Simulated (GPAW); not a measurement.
# Magnetic state of Fe2 V1 Fe2 001 from several starts, part 2 of 2

Wanted: the moments of Fe2 V1 Fe2 001 and the energy of each order that was tried.

GPAW 26.7.0; PBE; plane waves with GPAW's PAW setups, scalar-relativistic.

So far. Step 2 (Order 1, typed as ferro ++++): After 48 cycles the largest moment stands at 2.94 μB.

## 3. Start 2: antiferro ++--

Reversing part of the moments tests the sign of the couplings between them.

File order2.py:

```python
import json
import numpy as np
from ase import Atoms
from ase.parallel import paropen, parprint
from gpaw import GPAW

atoms = Atoms(['Fe', 'Fe', 'V', 'Fe', 'Fe'],
    cell=[[3.024, 0.0, 0.0],
         [0.0, 3.024, 0.0],
         [0.0, 0.0, 17.3835]],
    scaled_positions=[[0.0, 0.0, 0.345155],
         [0.5, 0.5, 0.419385],
         [0.0, 0.0, 0.5],
         [0.5, 0.5, 0.580615],
         [0.0, 0.0, 0.654845]],
    pbc=True,
    magmoms=[2.6, 2.6, 0.0, -2.6, -2.6])
atoms.calc = GPAW(mode={'name': 'pw', 'ecut': 450},
    xc='PBE',
    kpts={'size': (20, 20, 1), 'gamma': True},
    occupations={'name': 'fermi-dirac', 'width': 0.05},
    convergence={'density': 1e-05, 'energy': 1e-05},
    maxiter=250,
    mixer={'name': 'pulay', 'beta': 0.03, 'nmaxold': 8, 'weight': 100},
    symmetry={'tolerance': 1e-4},
    txt='order2.txt')
e = atoms.get_potential_energy(force_consistent=True)
res = {'free_energy': e, 'energy_sigma0': atoms.get_potential_energy(), 'fermi_energy': atoms.calc.get_fermi_level()}
res['moments'] = atoms.get_magnetic_moments().tolist()
res['total'] = atoms.get_magnetic_moment()
parprint('site moments (muB):', np.round(res['moments'], 3))
parprint(f"total moment: {res['total']:.3f} muB")
parprint(f'free energy: {e:.6f} eV')
atoms.calc.write('order2.gpw')
with paropen('results.json', 'w') as f:
    json.dump(res, f)
```

Run with:

```sh
> OMP_NUM_THREADS=1 mpirun -n 4 gpaw python order2.py > order2.log
```

Numbers of over 12 decimals in the logs are rounded to 6 here.

What it wrote:

```text
site moments (muB): [ 2.946  1.91   0.    -1.91  -2.946]
total moment: -0.000 muB
free energy: -41.842715 eV

--- order2.txt ---
Input parameters:
  mode=PW(ecut=450),
  convergence={'density': 1e-05, 'energy': 1e-05},
  kpts=MonkhorstPack(size=(20, 20, 1), gamma=True),
  maxiter=250,
  mixer=Pulay(name='pulay', nmaxold=8, beta=0.03, weight=100, sigma=0.015, g_ss=None),
  occupations=Occupations(name='fermi-dirac', width=0.05),
  symmetry=Symmetry(tolerance=0.0001),
  xc=XC(name='PBE')

Diagonalizing LCAO Hamiltonian
Converting LCAO to pw mode
   .------.
  /|      |
 * |      |
 | |      |
 | |      |
 | |      |
 | |      |
 | |      |
 | |      |
 Fe|      |
 | | Fe   |
 | |      |
 | |      |
 V | Fe   |
 | |      |
 | |      |
 Fe|      |
 | |      |
 | |      |
 | |      |
 | |      |
 | .------.
 |/      /
 *------*

Atoms  # Å, Bohr magnetons
|   | symbol |        x |        y |         z |    initial magnetic moments |
|---|--------|----------|----------|-----------|-----------------------------|
| 0 |     Fe | 0.000000 | 0.000000 |  6.000002 | ( 0.0000,  0.0000,  2.6000) |
| 1 |     Fe | 1.512000 | 1.512000 |  7.290379 | ( 0.0000,  0.0000,  2.6000) |
| 2 |      V | 0.000000 | 0.000000 |  8.691750 | ( 0.0000,  0.0000,  0.0000) |
| 3 |     Fe | 1.512000 | 1.512000 | 10.093121 | ( 0.0000,  0.0000, -2.6000) |
| 4 |     Fe | 0.000000 | 0.000000 | 11.383498 | ( 0.0000,  0.0000, -2.6000) |

Unit cell  # Å
| periodic |        x |        y |         z |   lengths |    angles |
|----------|----------|----------|-----------|-----------|-----------|
|      yes | 3.024000 | 0.000000 |  0.000000 |  3.024000 | 90.000000 |
|      yes | 0.000000 | 3.024000 |  0.000000 |  3.024000 | 90.000000 |
|      yes | 0.000000 | 0.000000 | 17.383500 | 17.383500 | 90.000000 |

Number of symmetries: 8

BZ-sampling:
  Number of BZ points: 400
  Number of IBZ points: 66

  Monkhorst-Pack size: [20, 20, 1]
  Monkhorst-Pack shift: [0.025, 0.025, 0.0]

Plane wave coefficients: 3488
Cutoff: 450.000000 eV

Spin-components: 2 (collinear spins)
Bands:           31
Projectors:      30
Spin-degeneracy: 1
Datatype:        complex128

Parallelization:
  kpt:    4
  domain: 1
  band:   1

Density:
  Valence electrons: 45.0
  Components: 2
  Grid points: [15 15 90]
  Charge: 0.0  # |e|

Potential:
  Grid points: [15 15 90]

[... setups left out ...]
Reference energy: -164298.313962  # eV

eigensolver:
  PPCG
  Converge bands: occupied
  niter=2

density mixing:
  Pulay-Mixer
  Linear mixing parameters: 0.03
  Old densities: 8
  Fourier metric: weight=100, sigma=0.015

occupation numbers:
  Fermi-Dirac:
    width: 0.0500  # eV

poisson solver:
  ecut: 3600.000000  # eV

xc functional:
  name: PBE with 2 nearest neighbor stencil

convergence criteria:
- Maximum integral of absolute [dens]ity change: 1e-05 electrons / valence electron
- Maximum [total energy] change in last 3 cyles: 1e-05 eV / valence electron
- Maximum integral of absolute [eigenst]ate change: 4e-08 eV^2 / valence electron
maximum number of iterations: 250

SCF iterations
|iter     |      energy | eigst |  dens |  magmom |
|---------|-------------|-------|-------|---------|
|iter:   1|       0s |  -44.270682 | +0.44 |       |  +0.0000|
|iter:   2|       4s |  -43.123469 | -0.90 | -0.73 |  +0.0000|
|iter:   3|       8s |  -42.705822 | -1.66 | -0.90 |  +0.0000|
|iter:   4|      12s |  -41.906425 | -1.13 | -0.95 |  -0.0000|
|iter:   5|      16s |  -41.465169 | -0.76 | -1.05 |  +0.0000|
|iter:   6|      20s |  -41.523278 | -1.61 | -1.23 |  +0.0000|
|iter:   7|      24s |  -41.545616 | -1.81 | -1.20 |  -0.0000|
|iter:   8|      28s |  -41.557308 | -2.62 | -1.34 |  +0.0000|
|iter:   9|      32s |  -41.681380 | -2.30 | -1.37 |  -0.0000|
|iter:  10|      36s |  -41.808748 | -1.75 | -1.47 |  +0.0000|
[... 20 iterations left out ...]
|iter:  31|     121s |  -41.822976c| -6.83 | -3.63 |  +0.0000|
|iter:  32|     125s |  -41.822977c| -7.45c| -3.65 |  +0.0000|
|iter:  33|     130s |  -41.822978c| -7.82c| -3.68 |  +0.0000|
|iter:  34|     134s |  -41.822982c| -6.81 | -3.70 |  +0.0000|
|iter:  35|     138s |  -41.822983c| -6.73 | -3.81 |  -0.0000|
|iter:  36|     142s |  -41.822984c| -6.48 | -3.92 |  -0.0000|
|iter:  37|     146s |  -41.822985c| -7.48c| -4.12 |  -0.0000|
|iter:  38|     150s |  -41.822985c| -6.85 | -4.21 |  +0.0000|
|iter:  39|     154s |  -41.822984c| -7.27 | -4.46 |  -0.0000|
|iter:  40|     156s |  -41.822984c| -8.12c| -5.06c|  -0.0000|

Converged in 40 steps
Energy contributions relative to reference atoms: (reference = -164298.313962)

Energy contributions:
  Kinetic:          19.180997
  Coulomb:         -17.576314
  Zero:              0.642357
  External:          0.000000
  Xc:              -44.050293
  Entropy:          -0.039462
  Spinorbit:         0.000000
  ----------------------------
  Free energy:     -41.842715
  Extrapolated:    -41.822984

dipole moment: (-22.051752, -22.051752, -0.000342)  # |e|*Ang

Total magnetic moment: (0.000000, 0.000000, -0.000000)

Local magnetic moments
|        x |        y |         z |
|----------|----------|-----------|
| 0.000000 | 0.000000 |  2.946139 |  # Fe   0
| 0.000000 | 0.000000 |  1.909605 |  # Fe   1
| 0.000000 | 0.000000 |  0.000000 |  # V    2
| 0.000000 | 0.000000 | -1.909605 |  # Fe   3
| 0.000000 | 0.000000 | -2.946139 |  # Fe   4

Fermi level: 1.600
Eigenvalues  # (at kpt = [-0.000, -0.000, 0.000])
| band index |      eig [eV] | occ [0-1] |      eig [eV] | occ [0-1] |
|------------|---------------|-----------|---------------|-----------|
|          0 |       -62.831 |     1.000 |       -62.831 |     1.000 |
|        ... |               |           |               |           |
|         15 |        -0.317 |     1.000 |        -0.317 |     1.000 |
|         16 |         0.109 |     1.000 |         0.109 |     1.000 |
|         17 |         0.109 |     1.000 |         0.109 |     1.000 |
|         18 |         0.580 |     1.000 |         0.580 |     1.000 |
|         19 |         1.199 |     1.000 |         1.199 |     1.000 |
|         20 |         1.205 |     1.000 |         1.205 |     1.000 |
|         21 |         1.253 |     0.999 |         1.253 |     0.999 |
|         22 |         1.253 |     0.999 |         1.253 |     0.999 |
|         23 |         1.780 |     0.027 |         1.780 |     0.027 |
|         24 |         1.830 |     0.010 |         1.830 |     0.010 |
|         25 |         1.830 |     0.010 |         1.830 |     0.010 |
|         26 |         2.158 |     0.000 |         2.158 |     0.000 |
|         27 |         2.748 |     0.000 |         2.748 |     0.000 |
|         28 |         2.783 |     0.000 |         2.783 |     0.000 |
|         29 |         3.117 |     0.000 |         3.117 |     0.000 |
|         30 |         3.117 |     0.000 |         3.117 |     0.000 |

No gap
No difference between direct/indirect transitions
```

Elapsed: 2.7 min, on 4 MPI ranks of Arm Neoverse V2, shared host; peak memory 1.1 GiB; 11 min of CPU time.

Spin moment in the augmentation sphere by atom:

```
atom  spin moment in the augmentation sphere (μB)
 Fe1                                         2.95
 Fe2                                         1.91
  V3                                         0.00
 Fe4                                        -1.91
 Fe5                                        -2.95
```

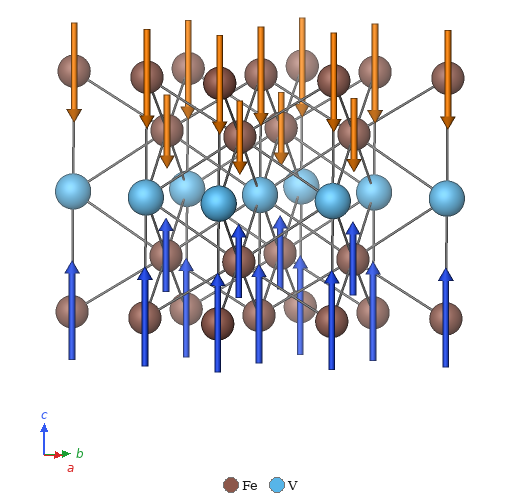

Spin moment in the augmentation sphere as arrows, the longest 2.95 μB. Up and down stand for the sign. Arrows give size and sign along the axis of quantisation, drawn up and down the page. The two directions have two colours. 2×2×1 cells are drawn. Some periodic images of atoms are drawn too.

Read from the output:

| Item | Value |
| --- | --- |
| magnetization | 0 μB |
| final state | antiferromagnetic |

It lies 13.9 meV a seeded atom over the first start, and its largest moment is 2.95 μB against 2.94 μB.

## 4. Run 3 (no spin polarisation)

This run holds no moments, which gives a state to set the others against.

nospin.py is the script of step 3 with these lines changed:

```diff
@@ -15,4 +15,3 @@
          [0.0, 0.0, 0.654845]],
-    pbc=True,
-    magmoms=[2.6, 2.6, 0.0, -2.6, -2.6])
+    pbc=True)
 atoms.calc = GPAW(mode={'name': 'pw', 'ecut': 450},
@@ -25,11 +24,7 @@
     symmetry={'tolerance': 1e-4},
-    txt='order2.txt')
+    txt='nospin.txt')
 e = atoms.get_potential_energy(force_consistent=True)
 res = {'free_energy': e, 'energy_sigma0': atoms.get_potential_energy(), 'fermi_energy': atoms.calc.get_fermi_level()}
-res['moments'] = atoms.get_magnetic_moments().tolist()
-res['total'] = atoms.get_magnetic_moment()
-parprint('site moments (muB):', np.round(res['moments'], 3))
-parprint(f"total moment: {res['total']:.3f} muB")
 parprint(f'free energy: {e:.6f} eV')
-atoms.calc.write('order2.gpw')
+atoms.calc.write('nospin.gpw')
 with paropen('results.json', 'w') as f:
```

Run with:

```sh
> OMP_NUM_THREADS=1 mpirun -n 4 gpaw python nospin.py > nospin.log
```

What it wrote:

```text
free energy: -39.237124 eV

--- nospin.txt ---
Input parameters:
  mode=PW(ecut=450),
  convergence={'density': 1e-05, 'energy': 1e-05},
  kpts=MonkhorstPack(size=(20, 20, 1), gamma=True),
  maxiter=250,
  mixer=Pulay(name='pulay', nmaxold=8, beta=0.03, weight=100, sigma=0.015, g_ss=None),
  occupations=Occupations(name='fermi-dirac', width=0.05),
  symmetry=Symmetry(tolerance=0.0001),
  xc=XC(name='PBE')

[...]
|          0 |       -63.431 |     2.000 |
|        ... |               |           |
|         17 |         0.049 |     2.000 |
|         18 |         0.528 |     2.000 |
|         19 |         0.528 |     2.000 |
|         20 |         0.606 |     2.000 |
[...]
|         27 |         1.639 |     0.000 |
|         28 |         2.077 |     0.000 |
|         29 |         2.365 |     0.000 |
|         30 |         2.365 |     0.000 |

No gap
No difference between direct/indirect transitions

[key lines of the parts left out:]
Free energy:     -39.237124
Converged in 31 steps
dipole moment: (-22.045992, -22.045992, -0.000342)  # |e|*Ang
Fermi level: 1.112
```

The job ended after 63 s (4 MPI ranks; peak memory 0.88 GiB).

This step gave:

| Item | Value |
| --- | --- |
| final state | non-magnetic (no spin polarisation) |

It lies 665 meV a seeded atom over the first start.

## 5. Ranking

These are free energies at a smearing of 0.05 eV, so its entropy term is in the differences. They are divided by the number of seeded atoms, so that cells of unlike size compare.

Orders:

```
               start        final state  typed order kept  energy over the lowest (meV a seeded atom)  largest site moment (μB)  net moment (μB a primitive cell)  mesh matched  CPU time (s)
          ferro ++++      ferrimagnetic               yes                                           0                     2.944                             9.205           yes         830.5
      antiferro ++--  antiferromagnetic               yes                                       13.85                     2.946                                 0           yes         653.6
no spin polarisation       non-magnetic                 -                                       665.3                         0                                 0           yes         251.6
```

## 6. What came out

| Item | Value |
| --- | --- |
| lowest state found | ferrimagnetic (typed ferro ++++) |
| largest site moment | 2.94 μB |
| next state | antiferromagnetic, 13.9 meV a seeded atom higher |
| energy gained by spin polarisation | 665 meV a seeded atom |

The lowest state found is ferrimagnetic, reached from the start ferro ++++, with moments up to 2.94 μB. The next state costs 14 meV a seeded atom. This is the lowest of 3 finished starts, no proof of the ground state.

[Logs and program files are shortened in this print: banners, set-up blocks, solver, clock and traceback lines can be left out without a mark of their own.]

[Logs are printed without paths, hosts, clocks, repeated set-up lines and the standing remarks that a program may print on its own settings, such as how far it seeks lower states.]

[Hosts, paths, dates, database ids (printed as entryN), source tags and the programs' standing remarks are cut or masked in the printed files.]

[Where a cell is said to come from a database of computed structures, the database is the Materials Project.]
